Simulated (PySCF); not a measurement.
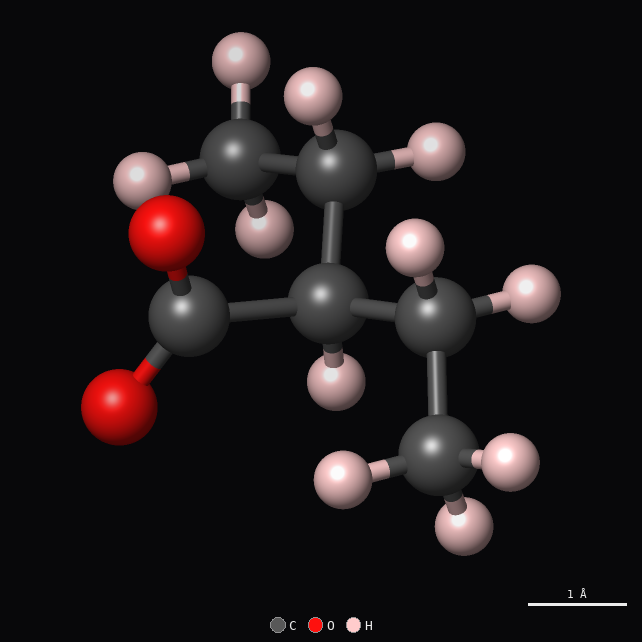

Ball-and-stick drawing of a structure.

State: charge −1, singlet. Computed geometry: GFN2-xTB optimisation. No frequency run is at hand to confirm it as a minimum.

Identify the structure.

The species is C6H11O2(-). Its SMILES string is `CCC(CC)C(=O)[O-]`. It has no ring. The point group is Cs. Coordination: 5 C tetrahedral; 1 C trigonal planar.

More results for the same structure follow; atom numbers are the same in all pictures, views and colours differ.

**Shape**

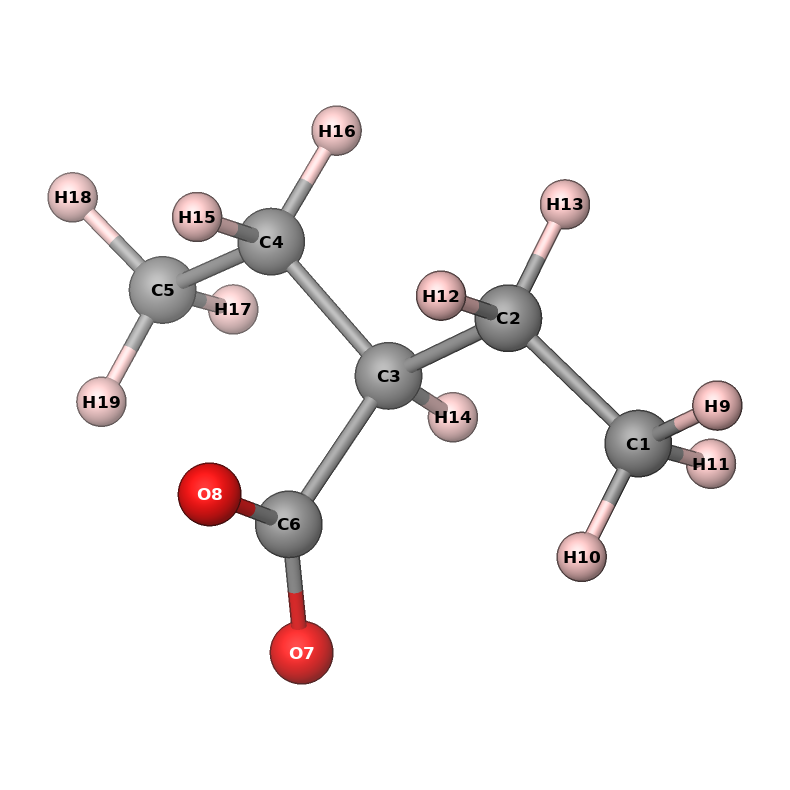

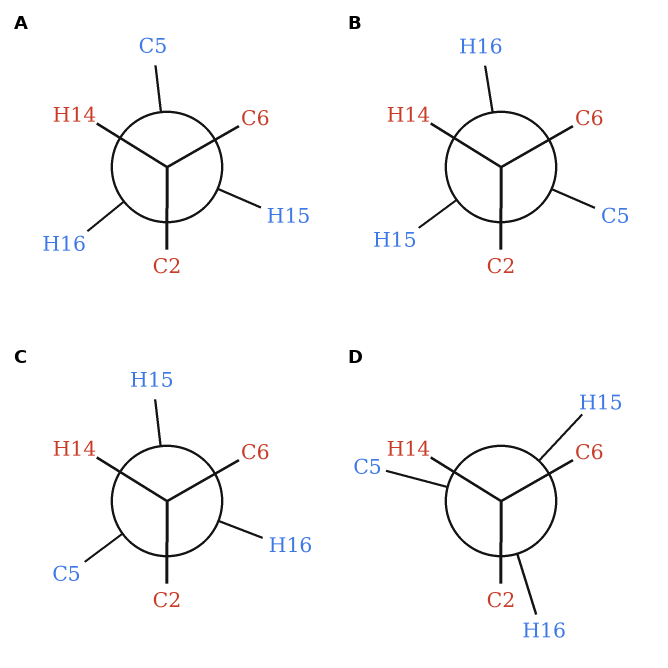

Distant atoms are faded towards the background colour. Bonds that would overlap in a projection are set slightly apart. No frequency run is at hand to confirm it as a minimum.

**Which Newman projection shows the view along C3–C4, with C3 in front?**

A. The torsion angle C2–C3–C4–C5 is 174°, antiperiplanar (anti).

**Electronic properties**

No frequency run is at hand to confirm it as a minimum. Properties computed with PBE0/def2-SVPD, gas phase (PySCF 2.14.0).

Predict the main results.

- HOMO energy (Kohn–Sham orbital): −1.52 eV
- mean static polarisability: 90.0 bohr³

**Charges**

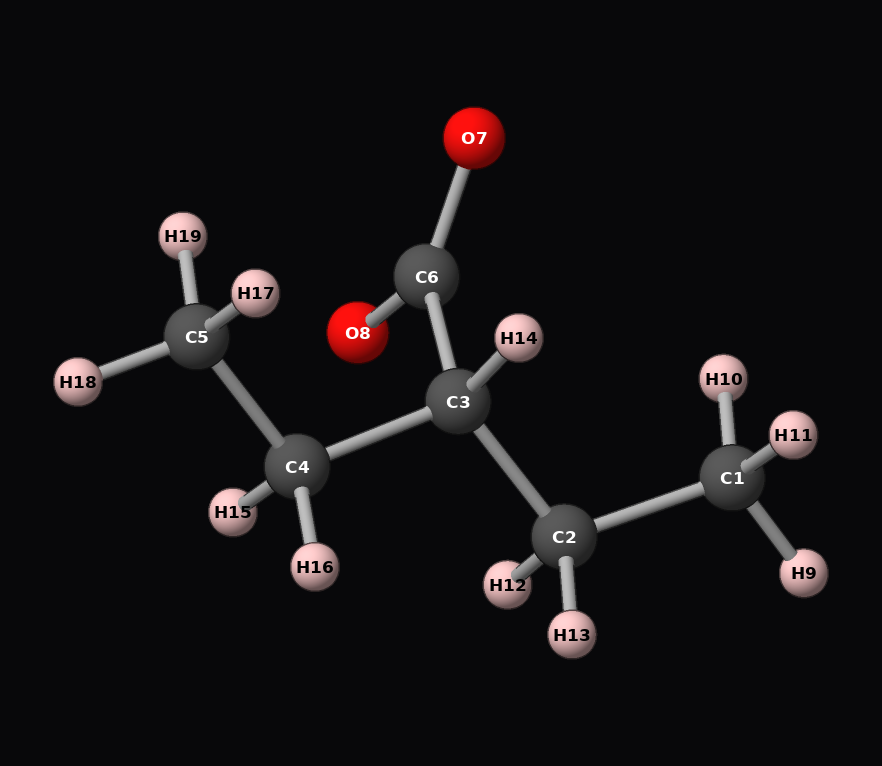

The questions are on Hirshfeld charges. No frequency run is at hand to confirm it as a minimum. Level of theory: PBE0/pcSseg-1, gas phase (PySCF 2.14.0).

Give the Hirshfeld charges atom by atom.

```csv
atom,value (e)
C1,−0.13
C2,−0.08
C3,−0.06
C4,−0.08
C5,−0.13
C6,0.12
O7,−0.44
O8,−0.42
H9,0.02
H10,0.04
H11,0.02
H12,0.02
H13,0.01
H14,0.01
H15,0.02
H16,0.01
H17,0.02
H18,0.02
H19,0.04
```

**NMR shielding**

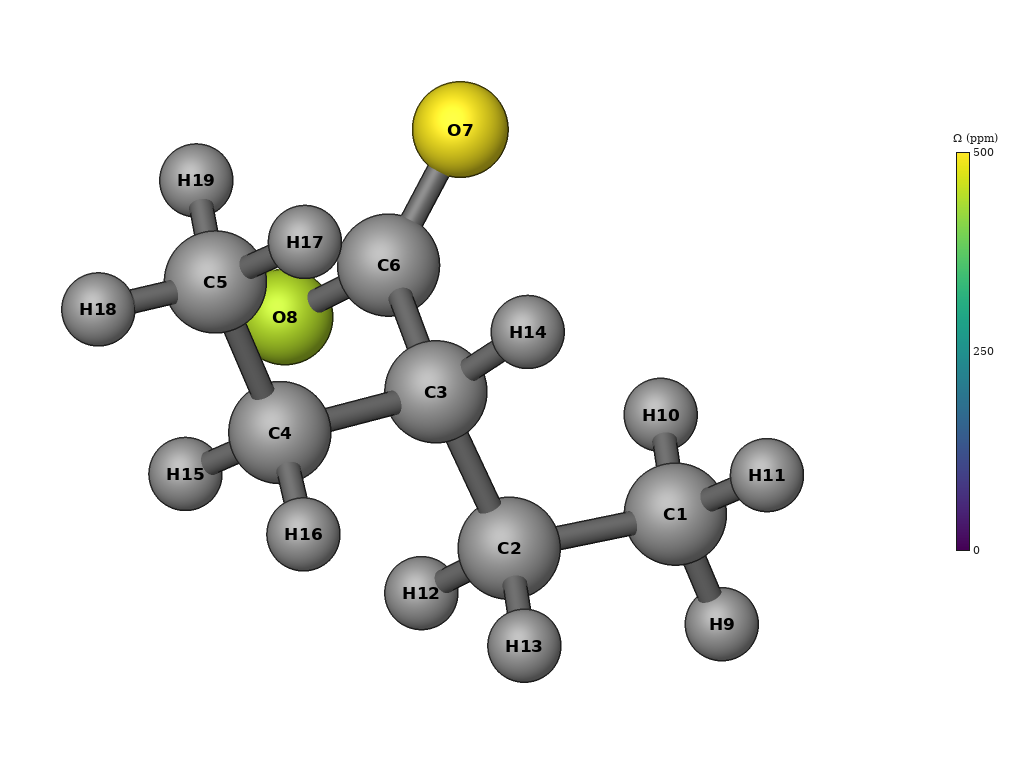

The O atoms are coloured by the span of their shielding tensor. No frequency run is at hand to confirm it as a minimum. Method: GIAO PBE0/pcSseg-1 NMR shielding, non-relativistic, gas phase (PySCF 2.14.0). Principal shieldings σ11 ≤ σ22 ≤ σ33, span Ω = σ33 − σ11, skew κ = 3(σiso − σ22)/Ω.

**Which O atom has the most anisotropic shielding?**

O7, with a span of 496 ppm.

Give the shielding tensors of the O atoms.

| atom | σ11 | σ22 | σ33 | σiso | Ω | κ |
| --- | --- | --- | --- | --- | --- | --- |
| O7 | −292.8 | −48.1 | 202.8 | −46.1 | 495.5 | 0.01 |
| O8 | −152.2 | −6.2 | 292.8 | 44.8 | 445.0 | 0.34 |

Shieldings and span in ppm.

**Bond orders**

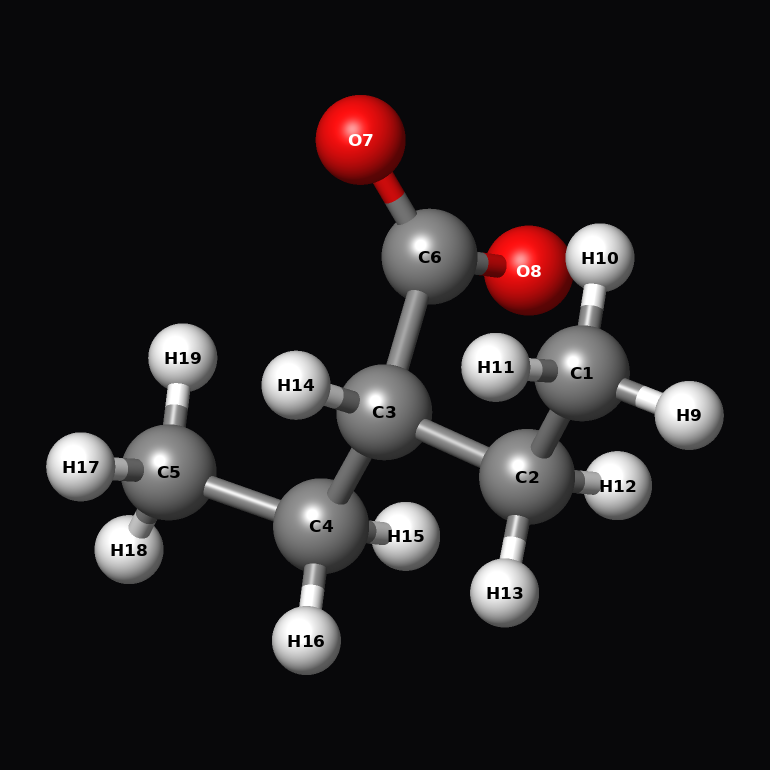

Every bond is drawn as one stick. No frequency run is at hand to confirm it as a minimum. Computed with PBE0/pcSseg-1 (PySCF 2.14.0).

List the Mayer bond orders of C2–C3, C3–C6, C3–H14, C1–C2, C2–H12, C2–H13, C1–H11, C1–H9, C1–H10, C6–O7, C6–O8 (one bond of each equivalent set).

| bond | Mayer order | length (Å) |
| --- | --- | --- |
| C2–C3 | 1.00 | 1.526 |
| C3–C6 | 0.86 | 1.600 |
| C3–H14 | 0.95 | 1.097 |
| C1–C2 | 1.06 | 1.524 |
| C2–H12 | 0.94 | 1.093 |
| C2–H13 | 0.95 | 1.101 |
| C1–H11 | 0.97 | 1.090 |
| C1–H9 | 0.97 | 1.092 |
| C1–H10 | 0.96 | 1.087 |
| C6–O7 | 1.74 | 1.238 |
| C6–O8 | 1.72 | 1.238 |

Wall times with 19 atoms in the input: PBE0/pcSseg-1 NMR shielding, 38 s; TDDFT PBE0/def2-SVPD, 57 s. They ran on one thread of Intel Xeon Platinum 8488C. This isn't a like-for-like benchmark. The hosts were shared with other jobs, which can slow a run.
